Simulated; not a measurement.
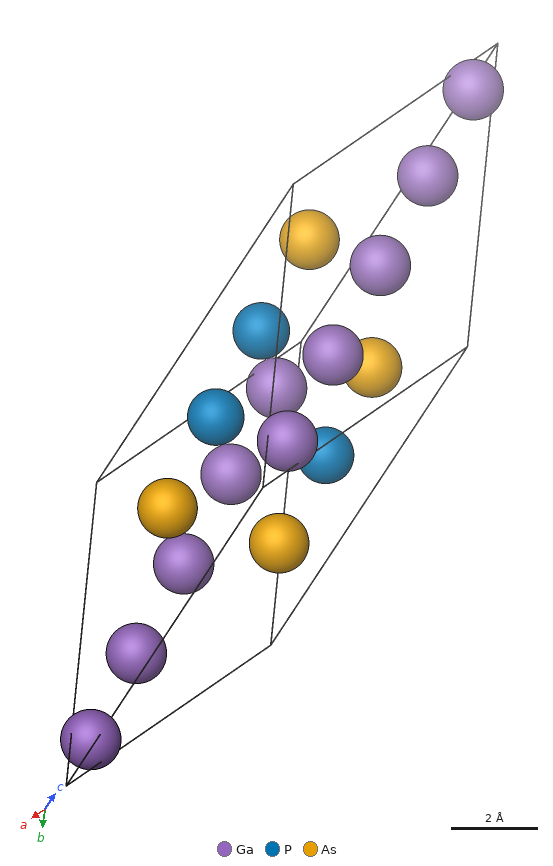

Spheres-only drawing of the structure, looking slightly off an axis. The wireframe shows the simulation cell.

The calculation's input:
```yaml
crystal:
  lattice:
    - [-1.9790662337, 1.9790662337, 14.0140903179]
    - [1.9790662337, -1.9790662337, 14.0140903179]
    - [1.9790662337, 1.9790662337, -14.0140903179]
  atoms:
    - { symbol: Ga, position: [0.8954449981, 0.8954449981, 0.0] }
    - { symbol: Ga, position: [0.2984389204, 0.2984389204, 0.0] }
    - { symbol: Ga, position: [0.7015610796, 0.7015610796, 0.0] }
    - { symbol: Ga, position: [0.1045550019, 0.1045550019, 0.0] }
    - { symbol: Ga, position: [0.5, 0.5, 0.0] }
    - { symbol: P, position: [0.25, 0.75, 0.5] }
    - { symbol: P, position: [0.6530323495, 0.1530323495, 0.5] }
    - { symbol: P, position: [0.8469676505, 0.3469676505, 0.5] }
    - { symbol: As, position: [0.0522429028, 0.5522429028, 0.5] }
    - { symbol: As, position: [0.4477570972, 0.9477570972, 0.5] }
basis:
  ecutwfc: 500
kpoints:
  mp_grid: { grid: [10, 10, 10] }
  band_path:
    path:
      - [[0.0, 0.0, 0.0], [0.0, 0.0, 0.5], [0.25, 0.25, 0.25], [0.0, 0.5, 0.0], [0.0, 0.0, 0.0], [0.5, 0.5, -0.5], [0.25498575, 0.74501425, -0.25498575]]
      - [[-0.25498575, 0.25498575, 0.25498575], [0.0, 0.0, 0.0]]
      - [[0.0, 0.0, 0.5], [-0.00997151, 0.00997151, 0.5]]
      - [[0.5, 0.5, -0.00997151], [0.5, 0.5, -0.5]]
    npoints: 14
hamiltonian:
  xc: r2scan
scf:
  occupations: { method: gaussian, width: 0.02 }
  n_extra_bands: 25
output:
  forces: true
  stress: true
  eigenvalues: true
  populations: true
  dos: { projected: true, de: 0.02, nscf_kmesh: { grid: [15, 15, 15] } }
  bader: true
  write_density: true
  write_potential: true
  elf: true
  volumetric_format: npy
```
Run as:
```sh
dft run input.yaml --threads 4 --pin off --max-ram 8192MiB --backend cpu --events-out ev --progress --plain --runs-dir out
```

Results below were computed with DFT r2SCAN, scalar-relativistic, plane waves, PAW; the settings were a kinetic-energy cutoff of 500 eV, k-point mesh 10×10×10, Gaussian smearing of 0.02 eV, no spin polarisation.

Question: What charge does Bader's analysis assign to each element?

Answer: Ga +0.76 to +0.90 e; As -0.77 e; P -0.90 e.

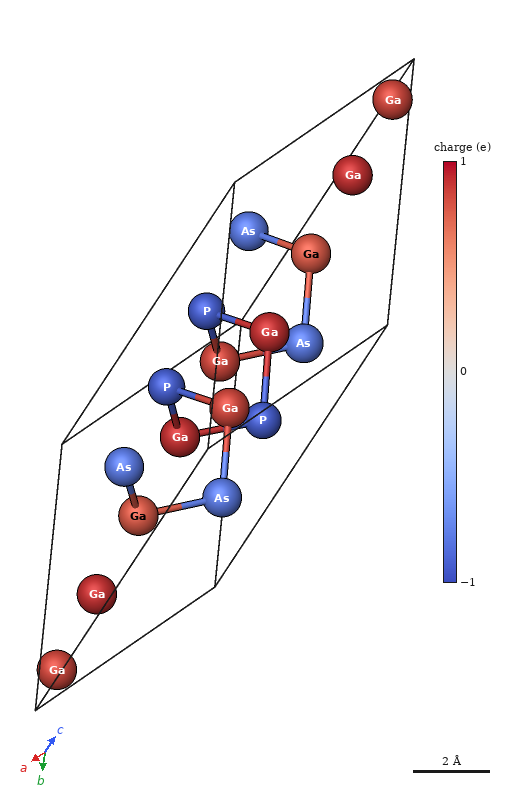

The atoms coloured by those charges.

Starting structure: a structure type filled with these elements by a generator (whether the compound takes this form wasn't checked). Earlier steps of the study, as a rule a relaxation of our own, may have changed the cell and positions, so they can lie some per cent off the listed ones. The program was used for an electronic-structure calculation on it.

The r2SCAN single point behind this (10 atoms in its input) needed 12 min on 4 threads of Intel Xeon at 2.5 GHz (Skylake/Cascade Lake), with a peak memory of 4.2 GiB. The host was shared with other jobs. The program was a development build.
